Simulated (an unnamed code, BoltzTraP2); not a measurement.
## Band extrema and thermoelectric coefficients of K3SeCl (invented, antiperovskite type)

How do electrons and holes move in K3SeCl (invented, antiperovskite type)? Find the band edges, their curvature and the transport coefficients against doping.

Main program and level: unnamed code; DFT PBE, scalar-relativistic, plane waves, PAW.

## (1) The starting structure

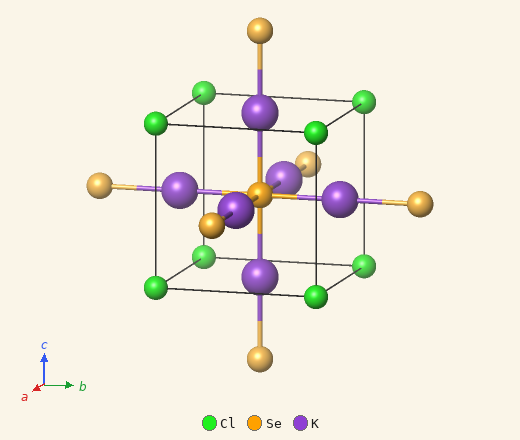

Start, viewed slightly off an axis; chlorine green, selenium orange, potassium purple. Some periodic images of atoms are drawn too.

## (2) A first look on a coarse mesh

A cheap first run: it tells metal from semiconductor and sets the mesh and the occupations of what follows.

Contents of input.yaml:

```yaml
crystal:
  lattice:
    - [6.72, 0.0, 0.0]
    - [0.0, 6.72, 0.0]
    - [0.0, 0.0, 6.72]
  atoms:
    - { symbol: Cl, position: [0.0, 0.0, 0.0] }
    - { symbol: Se, position: [0.5, 0.5, 0.5] }
    - { symbol: K, position: [0.5, 0.5, 0.0] }
    - { symbol: K, position: [0.5, 0.0, 0.5] }
    - { symbol: K, position: [0.0, 0.5, 0.5] }
kpoints:
  mp_grid: { grid: [4, 4, 4] }
hamiltonian:
  xc: pbe
scf:
  occupations: { method: gaussian, width: 0.1 }
output:
  forces: true
  stress: true
  eigenvalues: true
```

On the command line:

```bash
> dft run input.yaml --threads 4 --pin off --max-ram 9216MiB --backend cpu --events-out ev --progress --plain --runs-dir out
```

Numbers of over 12 decimals in the logs are rounded to 6 here.

Log:

```text
Engine: dft, x86_64-unknown-linux-gnu
Pseudopotentials: kind: paw
Pseudopotential: Cl, paw, valence charge 7, recommended cutoff 420 eV (normal), Cl.paw
Pseudopotential: Se, paw, valence charge 16, recommended cutoff 420 eV (normal), Se.paw
Pseudopotential: K, paw, valence charge 9, recommended cutoff 420 eV (normal), K.paw
Functional definition: PBE
  parameter kappa = 0.804
  parameter beta = 0.066725
  exchange = pbe_x(kappa = kappa, mu = beta*pi^2/3)
  correlation = pbe_c(beta = beta)
Crystal: 5 atoms, lattice volume = 303.464 Å³
Basis set: ecut = 420 eV, 6031 PW (Γ), exchange–correlation on 90×90×90 points (8 copies of the dense FFT grid, shifted against one another)
Bands: 30, of which v1, the nominal top of the filled ones, is band 25 counted from 1 (24 counted from 0)
Symmetry: 48 space group operations
Space group: Pm-3m (ITA 221), of the structure as read, at distance tolerance 6.7e-5 Å
k-points: 10 of 64
Non-local potential: Cl, projectors of the file, l = 0: 2, l = 1: 2, l = 2: 2
Non-local potential: Se, projectors of the file, l = 0: 2, l = 1: 2, l = 2: 3, l = 3: 1
Non-local potential: K, projectors of the file, l = 0: 3, l = 1: 2, l = 2: 2
PAW form: soft (Blöchl's): semilocal exchange-correlation on the pseudo side does not see the compensation charge
PAW one-centre angular grid: Cl, 110 points (default); XC on 64 Gauss nodes
PAW one-centre angular grid: Se, 590 points (default); XC on 64 Gauss nodes
PAW one-centre angular grid: K, 110 points (default); XC on 64 Gauss nodes
Initial density: superposition of atomic densities (neutral atoms: chi_scale 0, normalization atom), corrected by the library's trained network
Initial wavefunctions: pseudopotential atomic-orbital guess
Functional: x = pbe(κ = 0.804, μ = 0.219515), c = pbe(β = 0.066725)
SCF iter   1: F=—  HF=-11167.645837 eV  |F-HF|=—  |Δ(HF+E_count)|=         —  Δρ=1.40e-3  dr2=1.92e-2  ethr=1.77e-3  ⟨swp⟩=6.4  Hψ=1416  notcnv=0
preconditioner: auto → Resta (q_TF=auto, 2.020 Å⁻¹)  ε∞=1.9  [insulator: Δε(μ)=1.842 eV  Ē_g=12.892 eV  σ=0.100 eV  W_gap=1.00  n_scr=32 (ndim 8)  ℏωp=12.4 eV  f_vac=0.400  D(μ)=0.00/eV (n_scr^D=0)  ε∞_Penn≈1.9]
SCF iter   2: F=—  HF=-11167.639029 eV  |F-HF|=—  |Δ(HF+E_count)|=   6.81e-3  Δρ=4.81e-4  dr2=1.05e-3  ethr=3.84e-5  ⟨swp⟩=2.0  Hψ=478  notcnv=0
SCF iter   3: F=—  HF=-11167.638694 eV  |F-HF|=—  |Δ(HF+E_count)|=   3.34e-4  Δρ=2.19e-4  dr2=3.52e-4  ethr=2.10e-6  ⟨swp⟩=2.0  Hψ=541  notcnv=0  defer=3
SCF iter   4: F=—  HF=-11167.638829 eV  |F-HF|=—  |Δ(HF+E_count)|=   1.35e-4  Δρ=7.11e-5  dr2=3.86e-5  ethr=7.04e-7  ⟨swp⟩=2.0  Hψ=353  notcnv=0  defer=3
SCF iter   5: F=—  HF=-11167.638956 eV  |F-HF|=—  |Δ(HF+E_count)|=   1.26e-4  Δρ=2.73e-5  dr2=3.59e-6  ethr=7.72e-8  ⟨swp⟩=2.1  Hψ=538  notcnv=0  defer=3
SCF iter   6: F=—  HF=-11167.638958 eV  |F-HF|=—  |Δ(HF+E_count)|=   2.71e-6  Δρ=1.02e-5  dr2=4.01e-7  ethr=7.19e-9  ⟨swp⟩=2.0  Hψ=360  notcnv=0  defer=3
SCF iter   7: F=-11167.638959 eV  HF=-11167.638959 eV  |F-HF|=5.02e-9  |Δ(HF+E_count)|=   7.14e-7  Δρ=1.23e-6  dr2=4.67e-9  ethr=2.00e-10  ⟨swp⟩=9.8  Hψ=1417  notcnv=0
SCF 1 converged in 7 iterations: F = -11167.638959 eV  dr2 = 4.67e-9
  greatest PAW one-centre occupation: 1.000 electrons in one spin orbital (limit 2), on the Se atom at site 1 (counted from 0), in its partial waves of l = 2
SCF converged after 7 iterations
Free energy (F): -11167.638959 eV
Harris-Foulkes:  -11167.638959 eV  (|F-HF|=5.02e-9)
Internal energy: -11167.638959 eV  (E = F + TS)
E sigma→0 (E₀):  -11167.638959 eV
Fermi energy:    0.865401 eV
--- Per-component energies (eV) ---
  E_band       = -931.241392
  E_kinetic    = 1036.895074
  E_local      = -6452.746113  (includes V_loc(G=0)·N_el)
  E_nonlocal   = -529.937206
  E_hartree    = 2795.899526
  E_xc         = -615.481031
  E_vxc        = -712.899006  (∫ρ·V_xc dr)
  E_paw        = -4915.911912  (= ΣΔE_a)
  E_vpaw       = 135.649530  (= ΣTr[D̂ρ^β])
  E_aug_tail   = -0.000521  (compensation charges beyond the density's cutoff)
  E_ewald      = -2486.356776
  E_smearing   = -0.000000  (= −TS)
  E_closure    = -0.000000  (closes the sum)
  Σ components = -11167.638959   (vs F -11167.638959, Δ=0.00e0)
--- Forces (eV/Å), atoms counted from 1 ---
  atom   1  Cl    -0.00000000    -0.00000000    -0.00000000
  atom   2  Se     0.00000000    -0.00000000     0.00000000
  atom   3  K      0.00000000     0.00000000     0.00000000
  atom   4  K     -0.00000000    -0.00000000     0.00000000
  atom   5  K      0.00000000    -0.00000000     0.00000000
  max |Σ_I F_I| component: 6.94e-29 eV/Å
--- Stress (GPa, compression-positive) ---
       -1.540523       0.000000       0.000000
        0.000000      -1.540523       0.000000
        0.000000       0.000000      -1.540523
  P = ⅓ Tr σ = -1.5405 GPa (-15.405 kbar)
--- Band table (eV; the first three rows and the last of 10) ---
  k-point 0: bands = [... 21 lower, -1.0083, 0.0021, 0.0021, 0.0021, 1.7214, 3.9757, 3.9757, 4.8431, ... 1 higher]
  k-point 1: bands = [... 21 lower, -1.0048, -0.2419, -0.0161, -0.0161, 2.1011, 3.8068, 4.2254, 4.8601, ... 1 higher]
  k-point 2: bands = [... 21 lower, -1.0012, -0.4456, -0.0342, -0.0342, 2.8108, 3.0918, 4.7617, 4.8745, ... 1 higher]
  k-point 9: bands = [... 21 lower, -1.0396, -0.4605, -0.4605, -0.4605, 4.2939, 4.2939, 4.2939, 4.4144, ... 1 higher]
```

It took 1.1 s on 4 threads of Intel Xeon Platinum 8488C (Sapphire Rapids), shared host; peak memory 0.66 GiB.

In the SCF lines HF is the Harris–Foulkes energy and dr2 the Hartree energy of the density residual, in eV; the loop may stop once dr2 is under the threshold and the program's other checks hold. Hψ counts applications of the Hamiltonian.

Numbers from this step:

- free energy: -11167.6390 eV
- pressure: -1.541 GPa
- energy per atom: -2233.5278 eV
- volume per atom: 60.69 Å³
- VBM k: 0, 0, 0
- CBM k: 0, 0, 0
- gap on the ground-state mesh: 1.719 eV
- direct gap on the ground-state mesh: 1.719 eV

The cell starts stretched (-1.5 GPa), and the mesh shows a gap of 1.72 eV.

## (3) Relaxation, k-mesh 4×4×4

Gaps and masses hang on the geometry, which is therefore relaxed at this level first.

input.yaml, the sections that differ from step 2:

```yaml
scf:
  occupations: { method: gaussian, width: 0.02 }
output:
  forces: true
  stress: true
  eigenvalues: true
  write_density: true
  write_potential: true
  elf: true
  volumetric_format: npy
relax:
  adjacent_minimum: "off"
  f_tol: 0.005
  max_steps: 80
  cell: { stress_tol: 0.05 }
# crystal, kpoints, hamiltonian: as in step 2
```

Log:

```text
[...]
Crystal: 5 atoms, lattice volume = 303.464 Å³
Basis set: ecut = 420 eV, 6031 PW (Γ), exchange–correlation on 90×90×90 points (8 copies of the dense FFT grid, shifted against one another)
Bands: 30, of which v1, the nominal top of the filled ones, is band 25 counted from 1 (24 counted from 0)
Symmetry: 48 space group operations
[...]
k-points: 10 of 64
[...]
SCF iter   1: F=—  HF=-11167.645810 eV  |F-HF|=—  |Δ(HF+E_count)|=         —  Δρ=1.40e-3  dr2=1.92e-2  ethr=1.77e-3  ⟨swp⟩=7.6  Hψ=1467  notcnv=0
[...]
SCF iter   7: F=-11167.638959 eV  HF=-11167.638959 eV  |F-HF|=4.92e-9  |Δ(HF+E_count)|=   7.12e-7  Δρ=1.23e-6  dr2=4.69e-9  ethr=2.00e-10  ⟨swp⟩=14.0  Hψ=2141  notcnv=0
SCF 1 converged in 7 iterations: F = -11167.638959 eV  dr2 = 4.69e-9
[...]
relax step   1: F+E_penalty+E_count = -11167.63895903 eV  Δ(F+E_penalty+E_count) = +0.000e0 eV  max|allowed force component| = 2.513e-29 eV/Å  Δτ_max = 0.0000 Å  P = -1.541 GPa  Ω = 303.464 Å³  (7 SCF iters, dr2 threshold 1.00e-7 eV, accepted)
Crystal: 5 atoms, lattice volume = 289.401 Å³
Basis set: ecut = 420 eV, 5695 PW (Γ), exchange–correlation on 90×90×90 points (8 copies of the dense FFT grid, shifted against one another)
[...]
iter 1 solved again at ethr=3.35e-5 eV; its pass at ethr=3.10e-3 eV (dr2=1.67e-2 eV) is discarded
[...]
SCF iter   6: F=-11167.767555 eV  HF=-11167.767555 eV  |F-HF|=9.06e-8  |Δ(HF+E_count)|=   3.13e-6  Δρ=3.99e-6  dr2=9.38e-8  ethr=1.00e-9  ⟨swp⟩=11.7  Hψ=2238  notcnv=0
SCF 2 converged in 6 iterations: F = -11167.767555 eV  dr2 = 9.38e-8
relax step   2: F+E_penalty+E_count = -11167.76755477 eV  Δ(F+E_penalty+E_count) = -1.286e-1 eV  max|allowed force component| = 5.009e-30 eV/Å  Δτ_max = 0.0000 Å  P = -1.378 GPa  Ω = 289.401 Å³  energy of the carried Pulay correction = +9.459e-5 eV  (6 SCF iters, dr2 threshold 5.00e-7 eV, accepted)
Crystal: 5 atoms, lattice volume = 248.496 Å³
Basis set: ecut = 420 eV, 4945 PW (Γ), exchange–correlation on 90×90×90 points (8 copies of the dense FFT grid, shifted against one another)
[...]
SCF iter   7: F=-11168.019032 eV  HF=-11168.019031 eV  |F-HF|=8.40e-7  |Δ(HF+E_count)|=   1.80e-6  Δρ=8.10e-6  dr2=1.91e-7  ethr=1.00e-9  ⟨swp⟩=11.6  Hψ=2266  notcnv=0
SCF 3 converged in 7 iterations: F = -11168.019032 eV  dr2 = 1.91e-7
relax step   3: F+E_penalty+E_count = -11168.01903174 eV  Δ(F+E_penalty+E_count) = -2.515e-1 eV  max|allowed force component| = 1.033e-29 eV/Å  Δτ_max = 0.0000 Å  P = -0.446 GPa  Ω = 248.496 Å³  energy of the carried Pulay correction = +3.972e-4 eV  (7 SCF iters, dr2 threshold 5.00e-7 eV, accepted)
[...]
relax step   4: F+E_penalty+E_count = -11168.03245783 eV  Δ(F+E_penalty+E_count) = -1.343e-2 eV  max|allowed force component| = 1.033e-29 eV/Å  Δτ_max = 0.0000 Å  P = +0.214 GPa  Ω = 232.801 Å³  energy of the carried Pulay correction = +5.256e-4 eV  (7 SCF iters, dr2 threshold 4.97e-7 eV, accepted)
[...]
relax step   5: F+E_penalty+E_count = -11168.03534278 eV  Δ(F+E_penalty+E_count) = -2.885e-3 eV  max|allowed force component| = 1.668e-29 eV/Å  Δτ_max = 0.0000 Å  P = -0.017 GPa  Ω = 237.664 Å³  energy of the carried Pulay correction = +4.851e-4 eV  (6 SCF iters, dr2 threshold 1.14e-7 eV, accepted)
[...]
SCF iter   6: F=-11168.034897 eV  HF=-11168.034897 eV  |F-HF|=2.00e-11  |Δ(HF+E_count)|=  8.20e-10  Δρ=9.66e-8  dr2=3.17e-11  ethr=1.00e-12  ⟨swp⟩=6.0  Hψ=1210  notcnv=0
SCF 6 converged in 6 iterations: F = -11168.034897 eV  dr2 = 3.17e-11
relax step   6: F+E_penalty+E_count = -11168.03489718 eV  Δ(F+E_penalty+E_count) = +4.456e-4 eV  max|allowed force component| = 6.391e-29 eV/Å  Δτ_max = 0.0000 Å  P = -0.017 GPa  Ω = 237.664 Å³  stress off target by 1.71e-2 GPa  SCF on the basis re-selected at this cell (its energy is not comparable with the rows above)  (6 SCF iters)
basis re-selected at this cell: Δ(F+E_penalty+E_count) = +4.456e-4 eV, ΔP = -0.001 GPa vs the last step (what re-selecting the basis moved, of the pressure what is left beyond the Pulay correction that the steps carried, after the strain that the cell walked since its last selection, with what the two solves' SCF thresholds leave and, on support functions, any second-order correction that the steps lacked; it is no m [...]
SCF converged after 6 iterations
Free energy (F): -11168.034897 eV
[...]
Internal energy: -11168.034897 eV  (E = F + TS)
E sigma→0 (E₀):  -11168.034897 eV
Fermi energy:    2.057906 eV
[...]
--- Stress (GPa, compression-positive) ---
       -0.017128      -0.000000       0.000000
       -0.000000      -0.017128      -0.000000
        0.000000      -0.000000      -0.017128
  P = ⅓ Tr σ = -0.0171 GPa (-0.171 kbar)
--- Band table (eV; the first three rows and the last of 10) ---
  k-point 0: bands = [... 21 lower, -0.3088, 1.1433, 1.1433, 1.1433, 2.9722, 5.2862, 5.2862, 5.9881, ... 1 higher]
  k-point 1: bands = [... 21 lower, -0.3063, 0.7612, 1.1063, 1.1063, 3.4414, 5.2501, 5.5714, 6.1101, ... 1 higher]
  k-point 2: bands = [... 21 lower, -0.3037, 0.4451, 1.0702, 1.0702, 4.4167, 4.4326, 6.0701, 6.2713, ... 1 higher]
  k-point 9: bands = [... 21 lower, -0.3599, 0.3837, 0.3837, 0.3837, 5.8275, 5.8982, 5.8982, 5.8982, ... 1 higher]
--- Relaxed structure (5 steps of the walk, 5 accepted, 1 SCFs on fresh bases) ---
  F+E_penalty+E_count = -11168.03489718 eV   max|allowed force component| = 6.391e-29 eV/Å   (the final SCF, on the basis selected at the relaxed cell)
  cell:  # Å, volume = 237.6635 Å³
    - [6.194233, 0, 0]
    - [0, 6.194233, 0]
    - [0, 0, 6.194233]
  atoms:
    - { symbol: Cl, position: [0, 0, 0] }
    - { symbol: Se, position: [0.500000, 0.500000, 0.500000] }
    - { symbol: K, position: [0.500000, 0.500000, 0] }
    - { symbol: K, position: [0.500000, 0, 0.500000] }
    - { symbol: K, position: [0, 0.500000, 0.500000] }
```

The job ended after 7.1 s (4 threads; peak memory 0.71 GiB; 26 s of CPU time).

Relaxation path:

```csv
step,energy less that of the first step (eV),largest force component (eV/Å),pressure (GPa),volume (Å³)
1,0.0000,0.0000,-1.54,303.46
2,-0.1286,0.0000,-1.38,289.40
3,-0.3801,0.0000,-0.45,248.50
4,-0.3935,0.0000,0.21,232.80
5,-0.3964,0.0000,-0.02,237.66
6*,-0.3959,0.0000,-0.02,237.66
```

Relaxation steps marked * repeat the geometry before them on a plane-wave basis chosen anew for their cell, so energy and pressure can jump there.

Forces are held to the 48 operations that the run works with; a distortion that breaks them can't arise in this run.

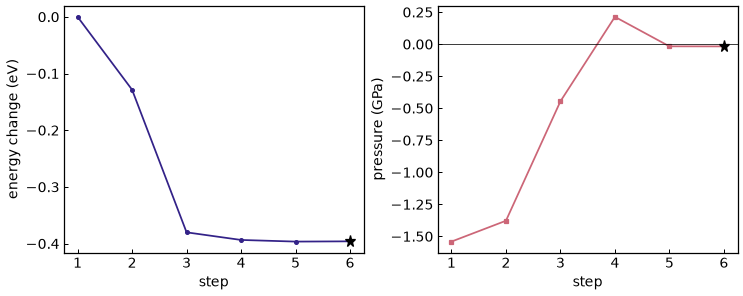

Energy and pressure along the relaxation. Stars mark steps on a basis chosen anew.

```csv
"conventional cell, symmetrised",before,after,change
a (Å),6.720,6.194,-7.8 %
b (Å),6.720,6.194,-7.8 %
c (Å),6.720,6.194,-7.8 %
volume (Å³/atom),60.69,47.53,-21.7 %
```

The relaxed structure:

```xyz
5
Lattice="6.1942 0.0000 0.0000 0.0000 6.1942 0.0000 0.0000 0.0000 6.1942" Properties=species:S:1:pos:R:3 pbc="T T T"
Cl    0.0000    0.0000    0.0000
Se    3.0971    3.0971    3.0971
K     3.0971    3.0971    0.0000
K     3.0971    0.0000    3.0971
K     0.0000    3.0971    3.0971
```

This step gave:

| Item | Value |
| --- | --- |
| free energy | -11168.0349 eV |
| pressure | -0.01713 GPa |
| energy per atom | -2233.6070 eV |
| volume per atom | 47.53 Å³ |
| gap on the ground-state mesh | 1.829 eV |
| direct gap on the ground-state mesh | 1.829 eV |

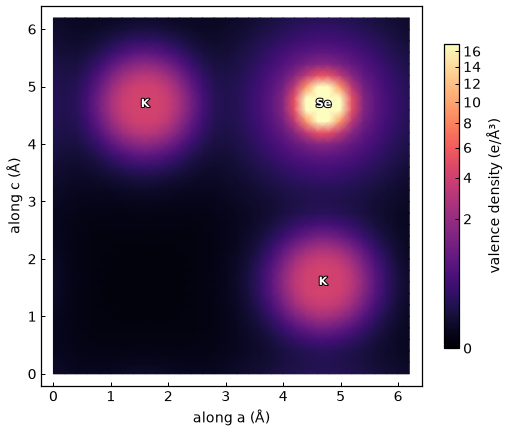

Valence density in the ac plane at fractional y = 0.500, with atoms of Se and K within 0.2 Å of it. It is the smooth field of the valence electrons, not physical close to the nuclei. The map starts off the cell's origin, so that atoms lie inside it. The colour scale is stretched toward low values.

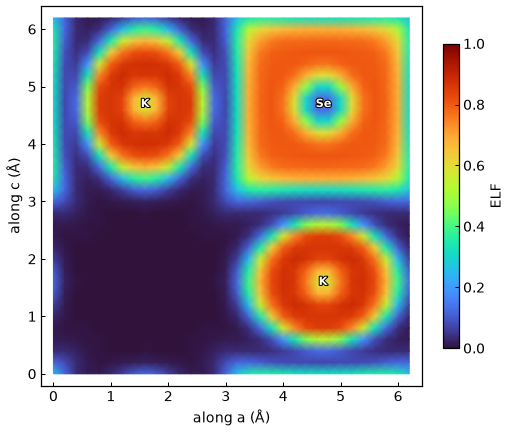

ELF in the ac plane at fractional y = 0.500, with atoms of Se and K within 0.2 Å of it. It is the smooth field of the valence electrons, not physical close to the nuclei. The map starts off the cell's origin, so that atoms lie inside it.

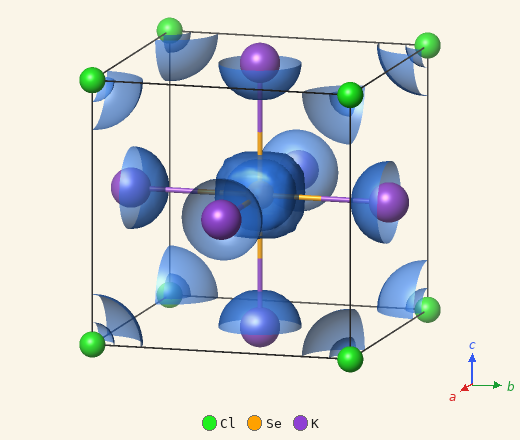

Surface of ELF = 0.8.

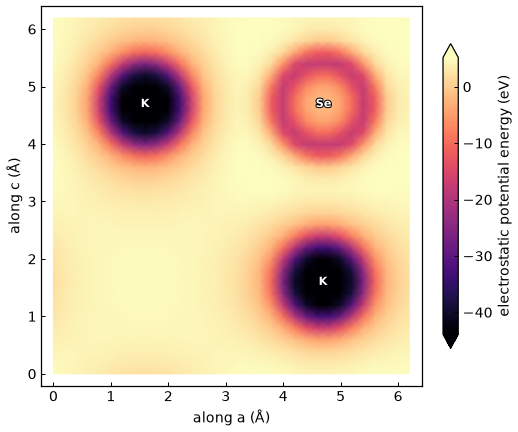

Electrostatic potential energy in the ac plane at fractional y = 0.500, with atoms of Se and K within 0.2 Å of it. With pseudopotentials it is smooth inside the atoms' cores, unlike the true potential. The map starts off the cell's origin, so that atoms lie inside it.

## (4) Relaxation, k-mesh 6×6×6

This relaxation starts from the cell in which the run before ended, with a plane-wave basis chosen for that cell.

input.yaml, the sections that differ from step 3:

```yaml
crystal:
  lattice:
    - [6.1942326876, 0.0, 0.0]
    - [0.0, 6.1942326876, 0.0]
    - [0.0, 0.0, 6.1942326876]
  atoms:
    - { symbol: Cl, position: [0.0, 0.0, 0.0] }
    - { symbol: Se, position: [0.5, 0.5, 0.5] }
    - { symbol: K, position: [0.5, 0.5, 0.0] }
    - { symbol: K, position: [0.5, 0.0, 0.5] }
    - { symbol: K, position: [0.0, 0.5, 0.5] }
kpoints:
  mp_grid: { grid: [6, 6, 6] }
output:
  forces: true
  stress: true
  eigenvalues: true
# hamiltonian, scf, relax: as in step 3
```

Log:

```text
[...]
Crystal: 5 atoms, lattice volume = 237.664 Å³
Basis set: ecut = 420 eV, 4697 PW (Γ), exchange–correlation on 90×90×90 points (8 copies of the dense FFT grid, shifted against one another)
Bands: 30, of which v1, the nominal top of the filled ones, is band 25 counted from 1 (24 counted from 0)
Symmetry: 48 space group operations
[...]
k-points: 20 of 216
[...]
--- Relaxed structure (1 steps of the walk, 1 accepted, 1 SCFs on fresh bases) ---
[...]
cell:  # Å, volume = 237.6635 Å³
    - [6.1942326876, 0.0, 0.0]
    - [0.0, 6.1942326876, 0.0]
    - [0.0, 0.0, 6.1942326876]
  atoms:
    - { symbol: Cl, position: [0.0, 0.0, 0.0] }
    - { symbol: Se, position: [0.5, 0.5, 0.5] }
    - { symbol: K, position: [0.5, 0.5, 0.0] }
    - { symbol: K, position: [0.5, 0.0, 0.5] }
    - { symbol: K, position: [0.0, 0.5, 0.5] }
[key lines of the parts left out:]
SCF converged after 5 iterations
Free energy (F): -11168.035455 eV
Fermi energy:    2.057394 eV
P = ⅓ Tr σ = -0.0184 GPa (-0.184 kbar)
```

Elapsed: 3.1 s, on 4 threads; peak memory 0.68 GiB.

Little changed from the start: no atom moved by 0.005 Å and no cell edge by 0.1 %.

Numbers from this step:

| Property | Result |
| --- | --- |
| free energy | -11168.0355 eV |
| pressure | -0.01837 GPa |
| energy per atom | -2233.6071 eV |
| gap on the ground-state mesh | 1.830 eV |
| direct gap on the ground-state mesh | 1.830 eV |

The value for the gap on the ground-state mesh stays at 1.83 eV, as in step 3 (changed since: k-mesh 6×6×6).

[end of part 1 of 3]

[Launcher and loader lines and one remark on files are left out of these logs.]

[Logs are printed without paths, hosts, clocks, repeated set-up lines and the standing remarks that a program may print on its own settings, such as how far it seeks lower states.]

[Hosts, paths, dates, database ids (printed as entryN), source tags and the programs' standing remarks are cut or masked in the printed files.]
